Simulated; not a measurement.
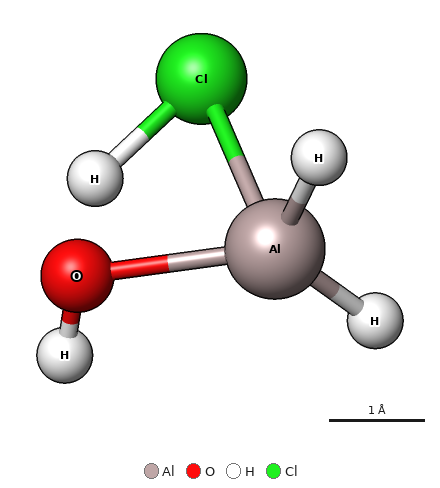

The starting structure (ball-and-stick view, seen at a tilt). Sticks mark near contacts. Bond lengths as drawn: Al–Cl 2.53 Å, Al–H 1.56 Å, Al–O 2.13 Å, Cl–H 1.61 Å and H–O 1.01 Å.

Geometry relaxation, with input and output: AlH₄ClO

The run: geometry relaxation of AlH₄ClO. Method and program: RKS r2SCAN-D4/6-31G*.

The input holds or restrains some coordinates. It belongs to a series of runs on one base structure; here: pulled along the bonds that form and break, towards end B.

## Output
```
The last accepted step is kept in [file] (removed where the run ends without a failure and the disk answers)
Engine: dft, aarch64-unknown-linux-gnu
Functional definition: r2SCAN
  parameter k0 = 0.174
  parameter k1 = 0.065
  parameter a1 = 4.9479
  exchange = r2scan_x(k0 = k0, k1 = k1, a1 = a1)
  correlation = r2scan_c
754 factors; their error is unknown
mean field evaluation 1: about -21224.9513 eV, gradient 4.6e1 eV
mean field evaluation 2: about -21211.0579 eV, gradient 9.5e1 eV
mean field evaluation 4: about -21228.7820 eV, gradient 3.9e0 eV
mean field evaluation 8: about -21228.8278 eV, gradient 3.7e-2 eV
mean field evaluation 16: about -21228.8041 eV, gradient 1.9e-5 eV
mean field -21228.80409020 eV, -780.1441609147 hartree, gradient 1.9e-5 eV, S^2 0.000000; 0 other end points of the search recorded, 0 dependent functions left out
the calculation of the forces begins
reference -21228.80410262 eV, -780.1441613712 hartree; 21, 21 occupied and 40, 40 virtual orbitals, 754 factors
relax step   1: F+E_penalty+E_count = -21228.83025812 eV  Δ(F+E_penalty+E_count) = +0.000e0 eV  max|allowed force component| = 1.966e0 eV/Å  E_restraint = 27.01906255 eV  max|allowed force component, restraints' pulls added| = 2.975e1 eV/Å  Δτ_max = 0.0000 Å  (26 SCF iters, accepted)
  distance Al 0 - Cl 5 = 2.5301 Å
  distance H 6 - O 1 = 1.2784 Å
  distance Al 0 - O 1 = 2.1300 Å
  distance H 6 - Cl 5 = 1.6125 Å
these checks for a lower state are left out or cut short: starts, cluster_reference, orbital_swaps, neighbouring_geometries, increment
754 factors; their error is unknown
mean field -21228.91650649 eV, -780.1482921371 hartree, gradient 1.7e-5 eV, S^2 0.000000; 0 other end points of the search recorded, 0 dependent functions left out
the calculation of the forces begins
reference -21228.91651884 eV, -780.1482925908 hartree; 21, 21 occupied and 40, 40 virtual orbitals, 754 factors
relax step   2: F+E_penalty+E_count = -21228.94215992 eV  Δ(F+E_penalty+E_count) = -1.119e-1 eV  max|allowed force component| = 2.571e0 eV/Å  E_restraint = 11.84252880 eV  max|allowed force component, restraints' pulls added| = 1.870e1 eV/Å  Δτ_max = 0.1949 Å  (33 SCF iters, accepted)
  distance Al 0 - Cl 5 = 2.4610 Å
  distance H 6 - O 1 = 1.1276 Å
  distance Al 0 - O 1 = 2.4014 Å
  distance H 6 - Cl 5 = 1.9475 Å
these checks for a lower state are left out or cut short: starts, cluster_reference, orbital_swaps, neighbouring_geometries, increment
754 factors; their error is unknown
mean field evaluation 32: about -21229.2050 eV, gradient 1.1e-5 eV
mean field -21229.20502095 eV, -780.1588948478 hartree, gradient 1.1e-5 eV, S^2 0.000000; 0 other end points of the search recorded, 0 dependent functions left out
the calculation of the forces begins
reference -21229.20503345 eV, -780.1588953071 hartree; 21, 21 occupied and 40, 40 virtual orbitals, 754 factors
relax step   3: F+E_penalty+E_count = -21229.23032225 eV  Δ(F+E_penalty+E_count) = -2.882e-1 eV  max|allowed force component| = 2.716e0 eV/Å  E_restraint = 3.25764806 eV  max|allowed force component, restraints' pulls added| = 8.482e0 eV/Å  Δτ_max = 0.1948 Å  (33 SCF iters, accepted)
  distance Al 0 - Cl 5 = 2.3570 Å
  distance H 6 - O 1 = 0.9882 Å
  distance Al 0 - O 1 = 2.6521 Å
  distance H 6 - Cl 5 = 2.2650 Å
these checks for a lower state are left out or cut short: starts, cluster_reference, orbital_swaps, neighbouring_geometries, increment
754 factors; their error is unknown
mean field -21229.44515728 eV, -780.1677196953 hartree, gradient 2.0e-5 eV, S^2 0.000000; 0 other end points of the search recorded, 0 dependent functions left out
the calculation of the forces begins
reference -21229.44516974 eV, -780.1677201532 hartree; 21, 21 occupied and 40, 40 virtual orbitals, 754 factors
relax step   4: F+E_penalty+E_count = -21229.47008391 eV  Δ(F+E_penalty+E_count) = -2.398e-1 eV  max|allowed force component| = 1.596e0 eV/Å  E_restraint = 0.19397213 eV  max|allowed force component, restraints' pulls added| = 2.537e0 eV/Å  Δτ_max = 0.1945 Å  (27 SCF iters, accepted)
  distance Al 0 - Cl 5 = 2.2257 Å
  distance H 6 - O 1 = 0.9623 Å
  distance Al 0 - O 1 = 2.8928 Å
  distance H 6 - Cl 5 = 2.5150 Å
these checks for a lower state are left out or cut short: starts, cluster_reference, orbital_swaps, neighbouring_geometries, increment
754 factors; their error is unknown
mean field -21229.53956411 eV, -780.1711890823 hartree, gradient 9.4e-6 eV, S^2 0.000000; 0 other end points of the search recorded, 0 dependent functions left out
the calculation of the forces begins
reference -21229.53957649 eV, -780.1711895371 hartree; 21, 21 occupied and 40, 40 virtual orbitals, 754 factors
relax step   5: F+E_penalty+E_count = -21229.56448074 eV  Δ(F+E_penalty+E_count) = -9.440e-2 eV  max|allowed force component| = 1.245e0 eV/Å  E_restraint = 0.05902025 eV  max|allowed force component, restraints' pulls added| = 1.311e0 eV/Å  Δτ_max = 0.2000 Å  (32 SCF iters, accepted)
  distance Al 0 - Cl 5 = 2.2238 Å
  distance H 6 - O 1 = 0.9933 Å
  distance Al 0 - O 1 = 2.9232 Å
  distance H 6 - Cl 5 = 2.5502 Å
these checks for a lower state are left out or cut short: starts, cluster_reference, orbital_swaps, neighbouring_geometries, increment
754 factors; their error is unknown
mean field -21229.45137234 eV, -780.1679480945 hartree, gradient 8.5e-6 eV, S^2 0.000000; 0 other end points of the search recorded, 0 dependent functions left out
the calculation of the forces begins
reference -21229.45138468 eV, -780.1679485481 hartree; 21, 21 occupied and 40, 40 virtual orbitals, 754 factors
relax step   6: F+E_penalty+E_count = -21229.47606208 eV  Δ(F+E_penalty+E_count) = +8.842e-2 eV  max|allowed force component| = 2.307e0 eV/Å  E_restraint = 0.01692810 eV  max|allowed force component, restraints' pulls added| = 2.708e0 eV/Å  Δτ_max = 0.1952 Å  (33 SCF iters, rejected (line search))
  distance Al 0 - Cl 5 = 2.2064 Å
  distance H 6 - O 1 = 1.0259 Å
  distance Al 0 - O 1 = 2.9682 Å
  distance H 6 - Cl 5 = 2.5834 Å
these checks for a lower state are left out or cut short: starts, cluster_reference, orbital_swaps, neighbouring_geometries, increment
754 factors; their error is unknown
mean field -21229.56450602 eV, -780.1721056805 hartree, gradient 1.4e-5 eV, S^2 0.000000; 0 other end points of the search recorded, 0 dependent functions left out
the calculation of the forces begins
reference -21229.56451835 eV, -780.1721061335 hartree; 21, 21 occupied and 40, 40 virtual orbitals, 754 factors
relax step   7: F+E_penalty+E_count = -21229.58935901 eV  Δ(F+E_penalty+E_count) = -2.488e-2 eV  max|allowed force component| = 1.007e0 eV/Å  E_restraint = 0.02407090 eV  max|allowed force component, restraints' pulls added| = 8.212e-2 eV/Å  Δτ_max = 0.0974 Å  (27 SCF iters, accepted)
  distance Al 0 - Cl 5 = 2.2048 Å
  distance H 6 - O 1 = 0.9887 Å
  distance Al 0 - O 1 = 2.9574 Å
  distance H 6 - Cl 5 = 2.5725 Å
754 factors; their error is unknown
mean field evaluation 64: about -21229.5645 eV, gradient 1.4e-5 eV
```

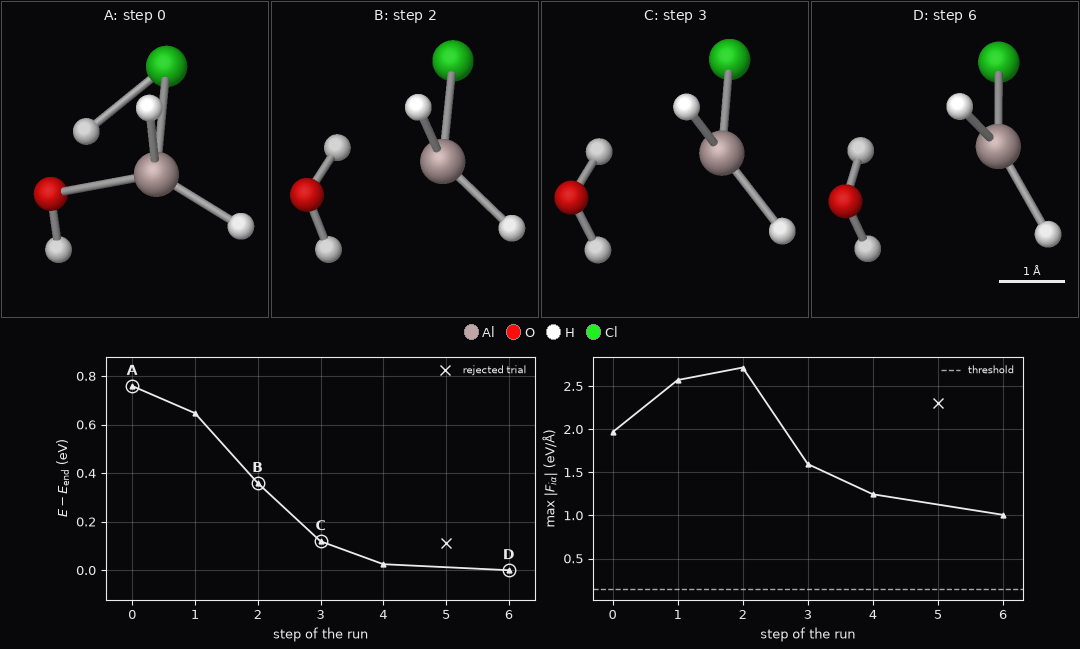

Frames of the restrained relaxation (ball-and-stick view, seen at a tilt) above the curves, on which the letters mark them (the first geometry is step 0 here and step 1 in the log).

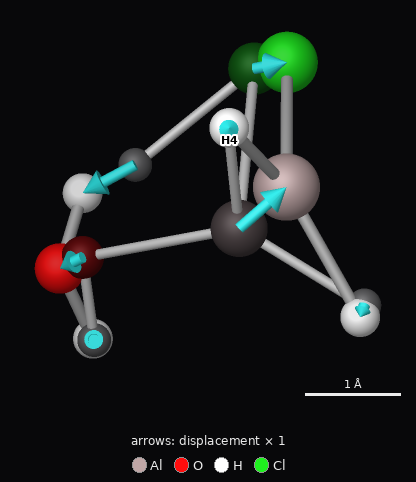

Start (faint) and end (solid) with the displacements as teal arrows, at true length (ball-and-stick view, seen at a tilt). The two geometries are laid on each other by the best rigid fit. After 6 geometry steps the energy has fallen by 0.759 eV. Largest force component: 2 eV/Å at the start, 1 eV/Å at the end. The line search rejected the trial step at point 5 (counted from 0) and went back. The largest move after the best rigid fit is that of Al1, 0.66 Å. Largest moves by element: Al 0.66 Å, H 0.64 Å, Cl 0.38 Å, O 0.32 Å. Among the contacts that change: Cl6–H7 1.613 → 2.573 Å, Al1–O2 2.130 → 2.957 Å, Al1–Cl6 2.530 → 2.205 Å, O2–H7 1.278 → 0.989 Å. New bonds form: O2–H7 (1.28 → 0.99 Å). Bonds break: Al1–O2 (2.13 → 2.96 Å). Among the angles that change: H4–Al1–Cl6 96.8° → 116.1°, H5–Al1–Cl6 101.3° → 115.1°, H4–Al1–H5 120.0° → 128.3°. (Atoms are counted from 1 in the order of the input.)

```
mean field -21229.56450602 eV, -780.1721056805 hartree, gradient 1.4e-5 eV, S^2 0.000000; 1 other end points of the search recorded, 0 dependent functions left out
the calculation of the forces begins
reference -21229.56451835 eV, -780.1721061335 hartree; 21, 21 occupied and 40, 40 virtual orbitals, 754 factors
Total energy: -21229.58937134 eV, -780.1730194641 hartree
Atom 0 at     0.056303     0.461839    -0.472479 Å, force     0.034040     0.569783     1.006858 eV/Å
Atom 1 at    -0.043723    -0.066646     2.435575 Å, force     0.038549     0.763971    -0.617537 eV/Å
Atom 2 at    -0.998013    -0.156109     2.594636 Å, force     0.060242    -0.007896     0.009444 eV/Å
Atom 3 at     1.468758    -0.105056    -0.911637 Å, force    -0.082118     0.027846     0.004508 eV/Å
Atom 4 at    -1.377870    -0.138550    -0.771931 Å, force     0.033064     0.011399    -0.019938 eV/Å
Atom 5 at     0.057664     2.473603     0.429727 Å, force    -0.005788    -0.650656    -0.426947 eV/Å
Atom 6 at     0.100481     0.910820     2.472709 Å, force    -0.077989    -0.714448     0.043611 eV/Å
Dipole moment:    -0.288879    -0.195013     0.077101 e Å
```

## Trajectory as extended XYZ (Å, eV, eV/Å), 7 frames, from step=1 to step=7
```
7
Properties=species:S:1:pos:R:3:forces:R:3 step=1 energy=-21228.83026
Al    0.0000    0.0000    0.0000    0.2538   1.9660   1.6294
O     0.0000    0.0000    2.1300   -1.1740   0.4008  -1.6215
H    -0.9095   -0.2814    2.4671    1.3922   0.7093  -0.4286
H     1.3510    0.0000   -0.7800    0.4080  -0.5569   0.1754
H    -1.3510    0.0000   -0.7800   -0.5082  -0.4790   0.2178
Cl    0.1134    2.3983    0.7978   -0.0316  -0.4668  -0.1508
H     0.0597    1.2630    1.9417   -0.3403  -1.5735   0.1783
7
Properties=species:S:1:pos:R:3:forces:R:3 step=2 energy=-21228.94216
Al    0.0062    0.1016   -0.1202    0.2706   2.5483   1.8520
O     0.0068    0.0108    2.2795   -0.0416   1.7600  -2.2380
H    -0.9147   -0.2792    2.4728    0.4189   0.7156   0.1000
H     1.3650   -0.0058   -0.7855    0.9330  -0.6622  -0.1748
H    -1.3644   -0.0048   -0.7840   -0.8984  -0.5619   0.0099
Cl    0.1152    2.4390    0.6422   -0.1351  -1.2289  -0.2433
H     0.0494    1.1183    2.0719   -0.5474  -2.5708   0.6941
7
Properties=species:S:1:pos:R:3:forces:R:3 step=3 energy=-21229.23032
Al    0.0126    0.2190   -0.2391    0.1792   2.7158   1.5948
O     0.0146    0.0177    2.4053   -0.0558  -0.3867  -1.4722
H    -0.9176   -0.2692    2.4789    0.2405   0.5407   0.2152
H     1.3849   -0.0172   -0.7918    1.1685  -0.7508  -0.3237
H    -1.3816   -0.0146   -0.7859   -0.9980  -0.6066  -0.0611
Cl    0.1148    2.4568    0.4937   -0.1845  -1.3561  -0.3414
H     0.0360    0.9873    2.2155   -0.3498  -0.1564   0.3885
7
Properties=species:S:1:pos:R:3:forces:R:3 step=4 energy=-21229.47008
Al    0.0219    0.3686   -0.3630    0.1125   1.5961   0.8911
O     0.0122   -0.0213    2.5034   -0.0021  -0.7694  -0.9937
H    -0.9270   -0.2673    2.4982   -0.0096   0.1944   0.2167
H     1.4303   -0.0548   -0.8049    0.4984  -0.5090  -0.1494
H    -1.4167   -0.0434   -0.7835   -0.3395  -0.3566   0.0635
Cl    0.1090    2.4686    0.3694   -0.1532  -0.8379  -0.1966
H     0.0339    0.9295    2.3570   -0.1065   0.6824   0.1684
7
Properties=species:S:1:pos:R:3:forces:R:3 step=5 energy=-21229.56448
Al    0.0771    0.4579   -0.4730   -0.2670   0.8343   1.2453
O    -0.0389   -0.0250    2.4077   -0.5222   0.8262  -0.3047
H    -0.9894   -0.1838    2.5963    0.5208   0.0001  -0.1177
H     1.4226   -0.1286   -0.9906    0.3486  -0.0411  -0.0592
H    -1.3380   -0.1650   -0.7772   -0.1240   0.0350   0.0074
Cl    0.0899    2.4673    0.4796    0.0068  -0.7502  -0.6030
H     0.0404    0.9570    2.5339    0.0370  -0.9043  -0.1683
7
Properties=species:S:1:pos:R:3:forces:R:3 step=6 energy=-21229.47606 accepted=F
Al    0.0686    0.4710   -0.3981   -0.0579   0.6355   0.5618
O    -0.0288   -0.1146    2.5101   -0.2799   2.3075  -1.2356
H    -1.0002   -0.2014    2.5827    0.2607  -0.1601   0.0769
H     1.4460   -0.0946   -0.9086    0.0772  -0.0345   0.0753
H    -1.3657   -0.1186   -0.7187    0.0018   0.0063   0.1099
Cl    0.0891    2.5430    0.3600   -0.0272  -0.8724  -0.1961
H     0.0546    0.8952    2.3493    0.0252  -1.8823   0.6079
7
Properties=species:S:1:pos:R:3:forces:R:3 step=7 energy=-21229.58936
Al    0.0563    0.4618   -0.4725    0.0340   0.5698   1.0069
O    -0.0437   -0.0666    2.4356    0.0385   0.7640  -0.6175
H    -0.9980   -0.1561    2.5946    0.0602  -0.0079   0.0094
H     1.4688   -0.1051   -0.9116   -0.0821   0.0278   0.0045
H    -1.3779   -0.1386   -0.7719    0.0331   0.0114  -0.0199
Cl    0.0577    2.4736    0.4297   -0.0058  -0.6507  -0.4269
H     0.1005    0.9108    2.4727   -0.0780  -0.7144   0.0436
```

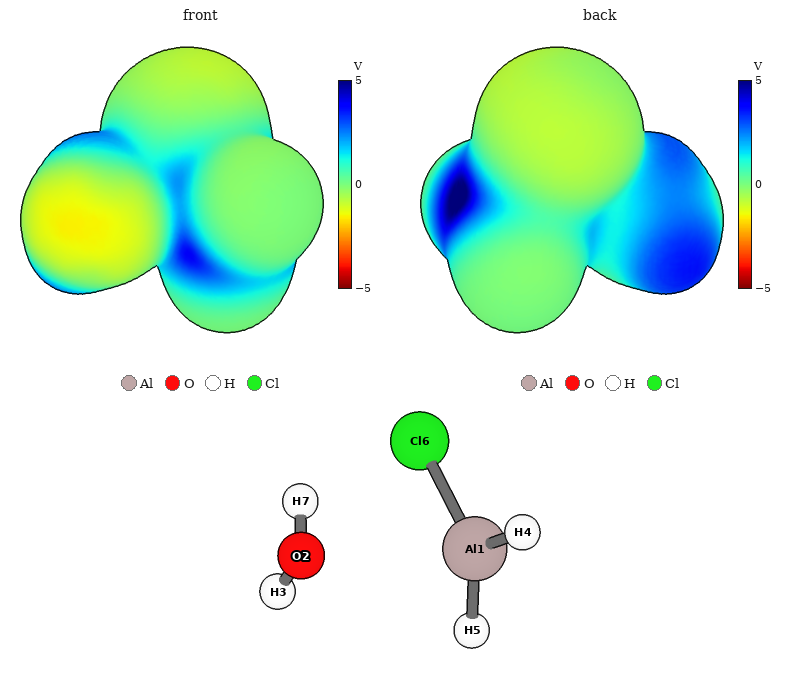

The molecular electrostatic potential painted on the density surface at 0.004 e/bohr³, seen face on and from behind; red is negative and blue positive. The bare structure is drawn below in the same view.

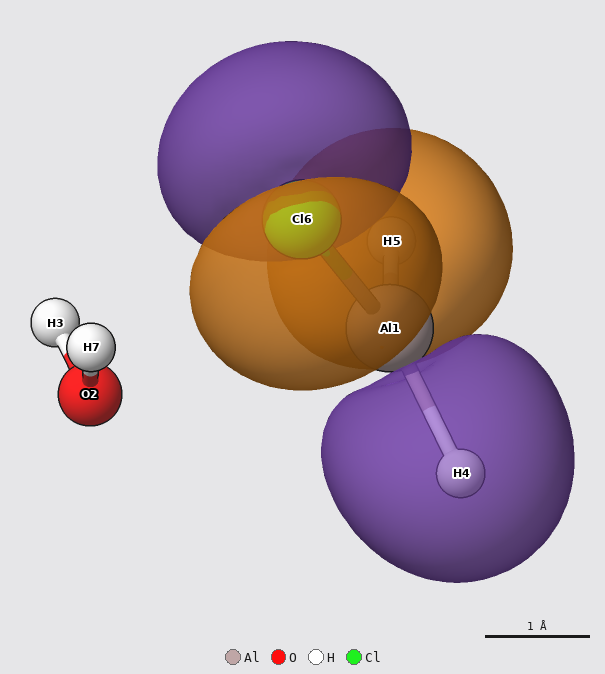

One frontier orbital at ±0.08 Å⁻³ᐟ² (orange and purple are the two phases), seen from the side. The HOMO, at −7.47 eV. By Hirshfeld shares it lies mainly on Cl6 (50 %), Al1 (15 %), H4 (15 %) and H5 (15 %).

The run was set up as follows.

## Input file
```yaml
crystal:
  periodic: [false, false, false]
  atoms:
    - { symbol: Al, position_ang: [0.0, 0.0, 0.0] }
    - { symbol: O, position_ang: [0.0, 0.0, 2.13] }
    - { symbol: H, position_ang: [-0.9095, -0.2814, 2.4671] }
    - { symbol: H, position_ang: [1.351, 0.0, -0.78] }
    - { symbol: H, position_ang: [-1.351, 0.0, -0.78] }
    - { symbol: Cl, position_ang: [0.1134, 2.3983, 0.7978] }
    - { symbol: H, position_ang: [0.0597, 1.263, 1.9417] }
basis:
  gaussian: { orbitals: "6-31G*" }
hamiltonian:
  xc: r2scan
  dispersion: d4
relax:
  f_tol: 0.15
  max_steps: 25
  restrain:
    - { distance: [0, 5], at: 2.23, k: 30.0 }
    - { distance: [6, 1], at: 1.01, k: 30.0 }
    - { distance: [0, 1], at: 2.98, k: 30.0 }
    - { distance: [6, 5], at: 2.57, k: 30.0 }
output:
  orbitals: {}
```

Launched with:
```bash
dft run input.yaml --threads 1 --pin off --max-ram 2048MiB --backend cpu --events-out ev --progress --plain --runs-dir out
```

## Summary

```csv
quantity,value
outcome,converged under the restraints of the input
total energy,−21229.5894 eV
mean-field energy,−21229.5645 eV
"largest force (length of the vector) at the end, held atoms and coordinates included",1.157 eV/Å
hardware,"1 thread of Arm Neoverse V1, 24 GiB of memory available, shared host"
wall time,28 s
peak memory,0.14 GiB
```
